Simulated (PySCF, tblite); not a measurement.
# C₂H₇Cl₃GeSi: geometry, infrared bands and NMR shifts

Aim: predict the infrared bands and NMR shifts of C₂H₇Cl₃GeSi (`[Cl][GeH2][CH2][SiH2]C(Cl)Cl`).

Programs: tblite 0.8.0 and PySCF 2.14.0, with density-fitted response routines of our own. Each step states its level of theory. These are calculated values for one molecule in the gas phase, unless marked as measured. Atoms count from 0, in the outputs and in this text.

## Step 1: Starting geometry

14 atoms, charge 0, multiplicity 1; geometry from: force field or distance geometry start.

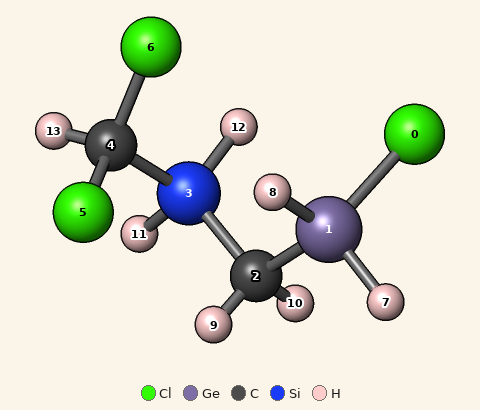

As it starts; chlorine green, germanium purple, carbon dark grey, silicon blue, hydrogen pink, atoms numbered.

## Step 2: Relaxing the molecule with GFN2-xTB

What the job is given:

```
{"job": {"kind": "relax", "xc": "GFN2-xTB", "basis": "xTB"}, "charge": 0, "multiplicity": 1}
Cl     2.301000     2.098300    -0.838600
Ge     1.856100     0.494100     0.544500
C      0.853400    -0.941300    -0.257900
Si    -0.792900    -0.367300    -0.948800
C     -1.958100     0.227300     0.397800
Cl    -1.650300    -0.502500     1.964300
Cl    -1.896100     2.013400     0.514700
H      3.241700    -0.065500     1.031900
H      1.051400     1.033300     1.764200
H      0.649500    -1.745700     0.478100
H      1.416200    -1.348300    -1.132100
H     -1.450900    -1.515500    -1.624100
H     -0.642200     0.668100    -1.972500
H     -2.979700    -0.048800     0.056200
```

Started as:

```bash
$ OMP_NUM_THREADS=1 python probes_run.py task.json out
```

The driver reads the jobs from task.json and runs them one after another.

What it wrote:

```text
step      E/eV     max force
  0    -685.25233    1.409
  1    -685.35466    0.713
  2    -685.40590    0.504
  3    -685.43370    0.483
  4    -685.45828    0.533
  5    -685.47244    0.384
  6    -685.48202    0.297
  7    -685.48745    0.308
  8    -685.49333    0.233
  9    -685.49780    0.215
 10    -685.50098    0.136
 11    -685.50330    0.186
 12    -685.50593    0.180
 13    -685.50910    0.183
 14    -685.51224    0.179
 15    -685.51465    0.122
 16    -685.51644    0.137
 17    -685.51828    0.125
 18    -685.52092    0.147
 19    -685.52436    0.165
 20    -685.52786    0.149
 21    -685.53076    0.175
 22    -685.53319    0.142
 23    -685.53530    0.130
 24    -685.53748    0.127
 25    -685.54002    0.161
 26    -685.54287    0.152
 27    -685.54566    0.143
 28    -685.54787    0.109
 29    -685.54947    0.101
 30    -685.55102    0.123
 31    -685.55294    0.132
 32    -685.55537    0.143
 33    -685.55789    0.143
 34    -685.55989    0.105
 35    -685.56126    0.092
 36    -685.56235    0.107
 37    -685.56351    0.101
 38    -685.56481    0.115
 39    -685.56612    0.106
 40    -685.56715    0.089
 41    -685.56775    0.064
 42    -685.56810    0.054
 43    -685.56844    0.053
 44    -685.56905    0.067
 45    -685.56981    0.084
 46    -685.57060    0.088
 47    -685.57141    0.082
 48    -685.57235    0.093
 49    -685.57364    0.110
 50    -685.57527    0.128
 51    -685.57679    0.124
 52    -685.57772    0.064
 53    -685.57818    0.051
 54    -685.57854    0.055
 55    -685.57903    0.083
 56    -685.57963    0.087
 57    -685.58020    0.078
 58    -685.58060    0.059
 59    -685.58088    0.041
 60    -685.58115    0.052
 61    -685.58142    0.042
 62    -685.58161    0.038
 63    -685.58170    0.020
 64    -685.58176    0.022
 65    -685.58184    0.029
 66    -685.58196    0.036
 67    -685.58209    0.037
 68    -685.58219    0.022
 69    -685.58226    0.022
 70    -685.58231    0.021
 71    -685.58240    0.028
 72    -685.58249    0.030
 73    -685.58255    0.020
 74    -685.58258    0.012
 75    -685.58259    0.010
```

The steps of the relaxation: (not every step is listed)

| step | energy from step 0 (eV) | largest force (eV/Å) |
| --- | --- | --- |
| 0 | 0.0000 | 1.4086 |
| 1 | -0.1023 | 0.7126 |
| 2 | -0.1536 | 0.5036 |
| 3 | -0.1814 | 0.4833 |
| 4 | -0.2059 | 0.5328 |
| 5 | -0.2201 | 0.3845 |
| 6 | -0.2297 | 0.2972 |
| 7 | -0.2351 | 0.3082 |
| 8 | -0.2410 | 0.2332 |
| 14 | -0.2599 | 0.1786 |
| 20 | -0.2755 | 0.1487 |
| 26 | -0.2905 | 0.1519 |
| 32 | -0.3030 | 0.1431 |
| 38 | -0.3125 | 0.1148 |
| 44 | -0.3167 | 0.0668 |
| 50 | -0.3229 | 0.1276 |
| 56 | -0.3273 | 0.0875 |
| 62 | -0.3293 | 0.0379 |
| 68 | -0.3299 | 0.0224 |
| 70 | -0.3300 | 0.0207 |
| 71 | -0.3301 | 0.0284 |
| 72 | -0.3302 | 0.0303 |
| 73 | -0.3302 | 0.0200 |
| 74 | -0.3302 | 0.0117 |
| 75 | -0.3303 | 0.0099 |

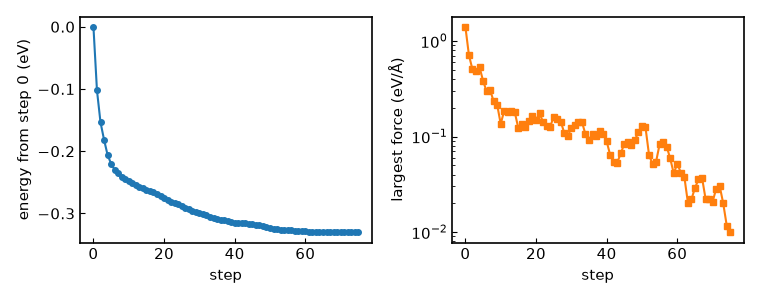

Energy and force, step by step.

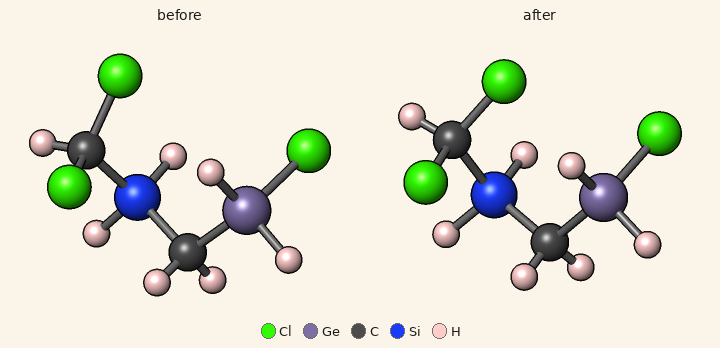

The geometry before (left) and after (right).

Distances of close pairs at the start and the end, largest changes first:

| bond | before (Å) | after (Å) | change (Å) |
| --- | --- | --- | --- |
| Ge1–C2 | 1.926 | 1.992 | +0.066 |
| Cl0–Ge1 | 2.164 | 2.100 | -0.064 |
| Ge1–H8 | 1.558 | 1.505 | -0.052 |
| Ge1–H7 | 1.572 | 1.521 | -0.051 |
| Si3–C4 | 1.877 | 1.927 | +0.050 |
| C2–H10 | 1.117 | 1.090 | -0.026 |
| C4–H13 | 1.112 | 1.088 | -0.024 |
| Si3–H11 | 1.486 | 1.466 | -0.020 |

The final coordinates are the input of the step that follows.

## Step 3: Vibrational analysis with GFN2-xTB

What the job is given:

```
{"job": {"kind": "ir", "xc": "GFN2-xTB", "basis": "xTB"}, "charge": 0, "multiplicity": 1}
Cl     2.061095     2.196173    -0.608941
Ge     1.751360     0.551096     0.659138
C      0.840019    -0.910123    -0.342082
Si    -0.860116    -0.541242    -1.079495
C     -1.901269     0.297932     0.308494
Cl    -1.747550    -0.637140     1.809190
Cl    -1.296386     1.941865     0.579196
H      3.135590     0.044918     1.035164
H      1.095014     1.007857     1.934413
H      0.766323    -1.761039     0.334266
H      1.515507    -1.204918    -1.145767
H     -1.563345    -1.781789    -1.417826
H     -0.831619     0.415297    -2.184934
H     -2.965299     0.380640     0.097017
```

What it wrote:

```text
mode    cm-1     km/mol
  1      32.0      0.67
  2      56.2      0.25
  3      69.5      0.90
  4      87.8      4.28
  5     145.7      0.11
  6     151.1      0.66
  7     171.7      4.33
  8     239.6      5.26
  9     318.9      3.65
 10     372.5     30.46
 11     443.7     10.07
 12     459.5     49.99
 13     527.3     33.19
 14     558.8     21.87
 15     569.2     10.01
 16     585.8      1.28
 17     643.7     47.31
 18     683.4     28.49
 19     694.5    384.31
 20     718.1    239.64
 21     746.5    254.31
 22     775.7     34.07
 23     807.9    141.05
 24     858.2    119.48
 25     999.1      5.21
 26    1105.0     51.40
 27    1114.3     37.12
 28    1163.2     44.39
 29    1417.1      5.09
 30    1843.9    351.05
 31    1947.0    404.76
 32    2254.3    332.06
 33    2283.6    200.16
 34    2963.5      6.27
 35    2966.5     22.39
 36    2977.9      7.85
```

Which atoms move in the most intense modes:

| cm⁻¹ | km/mol | atoms |
| --- | --- | --- |
| 694 | 384.3 | H7 33 %, H8 22 %, C2 13 % |
| 718 | 239.6 | H11 29 %, H12 28 %, C2 16 % |
| 746 | 254.3 | H12 39 %, H11 38 % |
| 808 | 141.1 | Si3 25 %, C2 24 %, C4 20 % |
| 1844 | 351.1 | H7 93 % |
| 1947 | 404.8 | H8 93 % |
| 2254 | 332.1 | H11 96 % |
| 2284 | 200.2 | H12 96 % |

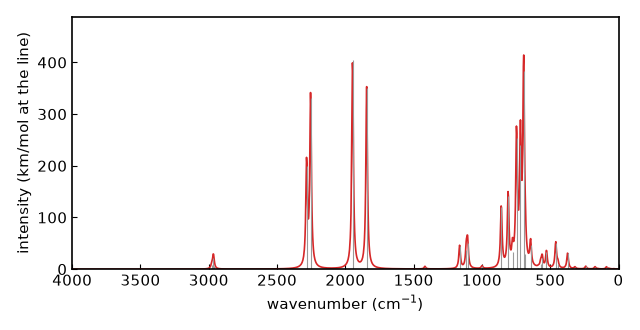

The infrared spectrum from these modes, unscaled. Lines are broadened to a width of 14 cm⁻¹ (Lorentzian).

## Step 4: Nuclear shieldings: PBE0/pcSseg-1

The job, as its differences from that of step 3:

```diff
@@ -1,2 +1,2 @@
-{"job": {"kind": "ir", "xc": "GFN2-xTB", "basis": "xTB"}, "charge": 0, "multiplicity": 1}
+{"job": {"kind": "nmr", "xc": "PBE0", "basis": "pcSseg-1"}, "charge": 0, "multiplicity": 1}
 Cl     2.061095     2.196173    -0.608941
```

With the program's defaults for keys left out, this is: GIAO PBE0/pcSseg-1 NMR shielding, non-relativistic, gas phase.

What it wrote:

```text
coarse grid: 60440 points
cycle   1  E = -3826.2316373008  dE = -1.019e-01  |g| = 9.692e-01  |ddm| = 3.570e+00
cycle   2  E = -3826.1664362461  dE =  6.520e-02  |g| = 1.091e+00  |ddm| = 1.284e+00
cycle   3  E = -3826.3237575717  dE = -1.573e-01  |g| = 1.308e-01  |ddm| = 8.283e-01
cycle   4  E = -3826.3270975550  dE = -3.340e-03  |g| = 6.570e-02  |ddm| = 1.542e-01
cycle   5  E = -3826.3280315957  dE = -9.340e-04  |g| = 7.760e-03  |ddm| = 5.338e-02
cycle   6  E = -3826.3280467616  dE = -1.517e-05  |g| = 2.218e-03  |ddm| = 1.200e-02
cycle   7  E = -3826.3280479365  dE = -1.175e-06  |g| = 5.982e-04  |ddm| = 2.846e-03
final grid: 120224 points
cycle   8  E = -3826.3280463482  dE = -2.128e-08  |g| = 7.690e-04  |ddm| = 2.705e-03
cycle   9  E = -3826.3280462027  dE =  1.455e-07  |g| = 1.062e-03  |ddm| = 1.729e-03
cycle  10  E = -3826.3280465045  dE = -3.018e-07  |g| = 4.426e-05  |ddm| = 1.010e-03
cycle  11  E = -3826.3280465050  dE = -4.666e-10  |g| = 8.176e-06  |ddm| = 5.387e-05
converged SCF energy = -3826.3280465050

GIAO shielding tensors (ppm)
atom      isotropic    diamagn.    paramagn.     s11        s22        s33       span
  0 Cl    1022.424    1148.108    -125.684    974.932   1015.741   1076.598    101.667
  1 Ge    1355.845    2753.235   -1397.390   1229.473   1331.496   1506.566    277.093
  2 C      189.951     254.629     -64.678    175.510    192.903    201.439     25.929
  3 Si     379.037     877.855    -498.818    342.866    388.139    406.106     63.240
  4 C      114.397     251.948    -137.550     75.658    129.049    138.485     62.827
  5 Cl     747.087    1147.009    -399.922    458.516    767.539   1015.204    556.688
  6 Cl     714.666    1147.369    -432.703    421.637    761.031    961.330    539.694
  7 H       26.226      26.824      -0.598     18.722     21.205     38.750     20.028
  8 H       25.725      27.473      -1.748     19.122     22.562     35.491     16.369
  9 H       31.139      30.108       1.031     25.879     27.840     39.697     13.818
 10 H       31.222      29.295       1.927     25.412     28.520     39.733     14.321
 11 H       27.120      28.062      -0.942     22.971     24.609     33.782     10.811
 12 H       27.157      28.044      -0.886     24.199     24.597     32.675      8.476
 13 H       25.984      29.193      -3.209     20.377     25.516     32.059     11.682
```

It took 24 s on 1 thread of AMD EPYC 9R45, shared host; peak memory 1 GiB.

The references, computed at this level on geometries of the same kind, shield at (ppm): 1H TMS 31.72, 13C TMS 186.9, 29Si TMS 349.2, 73Ge GeMe4 1331, 35Cl HCl 950. Their shielding less the atom's gives the shift. The references are single molecules in the gas phase. Atoms listed in one row are averaged.

| atoms | environment | σ (ppm) | δ (ppm) |
| --- | --- | --- | --- |
| C4 | sp3 CH bonded to 2 Cl and Si | 114.4 | 72.5 |
| C2 | sp3 CH2 bonded to Ge and Si | 190.0 | -3.0 |
| H7, H8 | hydrogen on a germanium bonded to C, Cl | 25.98 | 5.74 |
| H13 | hydrogen on an sp3 CH bonded to 2 Cl and Si | 25.98 | 5.73 |
| H11, H12 | hydrogen on a silicon bonded to 2 C | 27.14 | 4.58 |
| H9, H10 | hydrogen on an sp3 CH2 bonded to Ge and Si | 31.18 | 0.54 |
| Cl5, Cl6 | chlorine bonded to C | 731 | 219 |
| Cl0 | chlorine bonded to Ge | 1022 | -73 |
| Ge1 | germanium bonded to C, Cl, 2 H | 1356 | -25 |
| Si3 | silicon bonded to 2 C, 2 H | 379.0 | -29.9 |

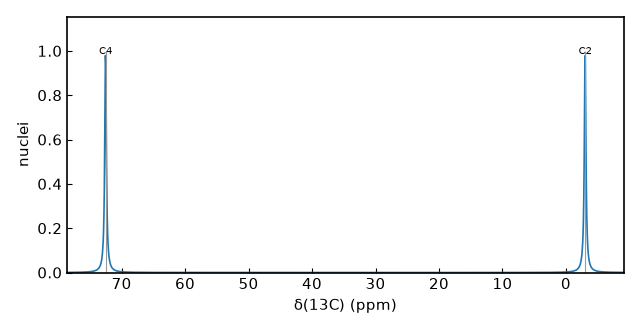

13C lines at the computed shifts, without couplings. Lines are broadened to a width of 0.30 ppm (Lorentzian).

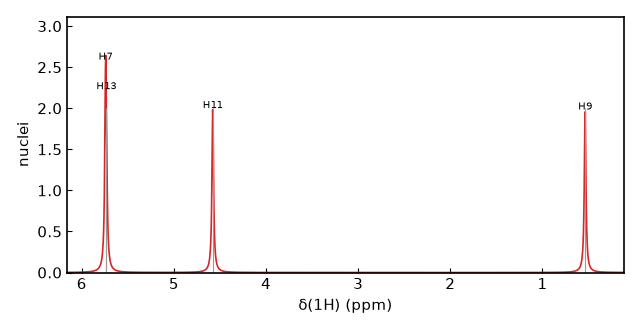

1H lines at the computed shifts, without couplings. Lines are broadened to a width of 0.02 ppm (Lorentzian).

Charges from the same density, by scheme (e):

| atoms | Mulliken | IAO | Hirshfeld | ESP fit |
| --- | --- | --- | --- | --- |
| Cl0 | -0.33 | -0.32 | -0.16 | -0.21 |
| Ge1 | 0.44 | 0.69 | 0.33 | 0.37 |
| C2 | -0.80 | -0.79 | -0.24 | -0.52 |
| Si3 | 0.74 | 0.78 | 0.32 | 0.51 |
| C4 | -0.46 | -0.38 | -0.06 | -0.53 |
| Cl5, Cl6 | -0.07 | -0.06 | -0.02 | -0.02 |

ESP fit charges:

Cl0 -0.21; Ge1 0.37; C2 -0.52; Si3 0.51; C4 -0.53; Cl5 -0.02; Cl6 -0.01; H7 -0.08; H8 -0.01; H9 0.18; H10 0.17; H11 -0.09; H12 -0.06; H13 0.32

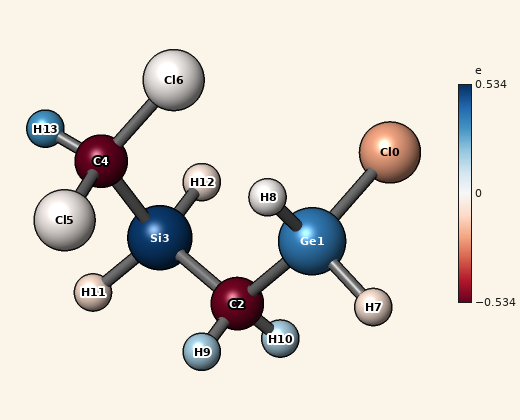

ESP fit charges, as colours on the atoms.

Mayer bond orders: Cl0–Ge1 0.95, Ge1–C2 0.94, C2–Si3 0.91, Si3–C4 0.75, C4–Cl5 0.98, C4–Cl6 0.99.

The fields below are evaluated on a grid from the run's orbitals.

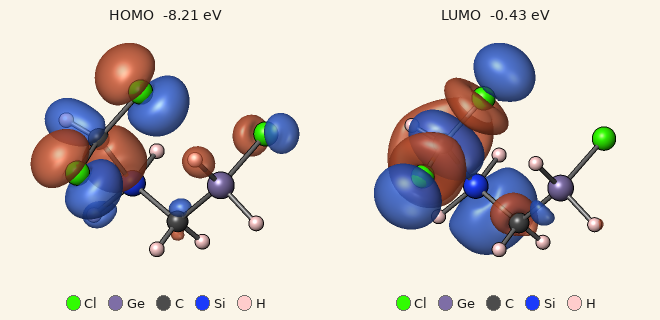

PBE0/pcSseg-1 orbitals near the gap, drawn at the value that encloses 70 % of each; the two colours are the two signs.

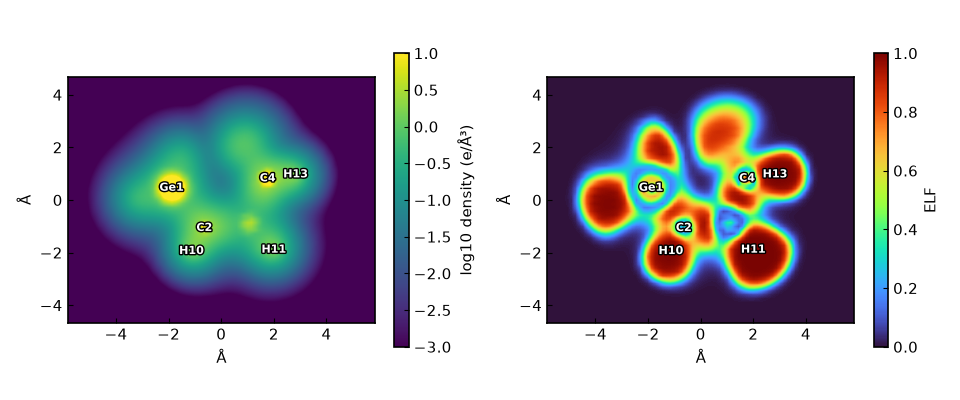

Density (left) and ELF (right) in a plane through or near 6 of the atoms.

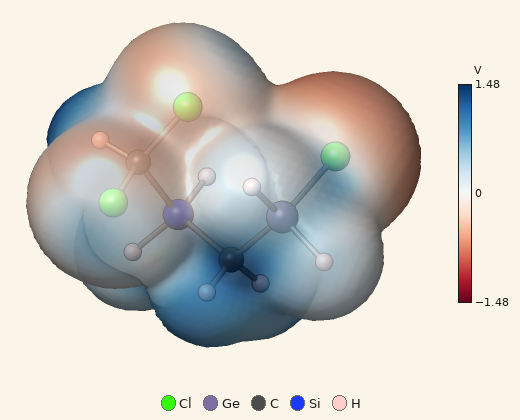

The potential that a unit positive charge feels on the 0.002 e/bohr³ surface, from -0.69 V near Cl0 to 1.48 V near H13.

## Step 5: Outcome

| quantity | value |
| --- | --- |
| strongest single infrared mode (GFN2-xTB) | 1947 cm⁻¹, 405 km/mol |
| zero-point energy (GFN2-xTB) | 48.3 kcal/mol |
| 13C shifts against TMS (PBE0/pcSseg-1) | 72.5, -3.0 ppm |
| 1H shifts against TMS (PBE0/pcSseg-1, means over atoms taken as alike) | 5.74, 5.73, 4.58, 0.54 ppm |
| 35Cl shifts against HCl (PBE0/pcSseg-1, means over atoms taken as alike) | 219, -73 ppm |
| 73Ge shifts against GeMe4 (PBE0/pcSseg-1) | -25 ppm |
| 29Si shifts against TMS (PBE0/pcSseg-1) | -29.9 ppm |
| surface potential, least and greatest | -0.69 V and 1.48 V |

In words: Over 75 steps the energy fell by 0.330 eV; of the close pairs, Ge1–C2 changed most, 1.926 to 1.992 Å. No mode is imaginary among the 36: a minimum at this level. The strongest single mode, at 1947 cm⁻¹, moves mainly H8. Unscaled tight-binding wavenumbers are off by several per cent, some by more. Its intensities can rank the bands wrongly. C4 stands next to heavy halogen, whose spin-orbit shielding this run leaves out, so the computed shift lies too far downfield, most of all for carbon beside Br or I. At PBE0/pcSseg-1: The widest tensor belongs to Cl5, Cl6: span 548 ppm, with a paramagnetic part of -416 ppm. At PBE0/pcSseg-1, counted by nearest atom on the grid, the HOMO lies on Cl6 31 %; Cl5 24 %, the LUMO on Cl5, Cl6 about 19 % each; C4 20 %. Spin-orbit coupling is left out, which matters for shieldings and couplings at and beside the heavy atoms.
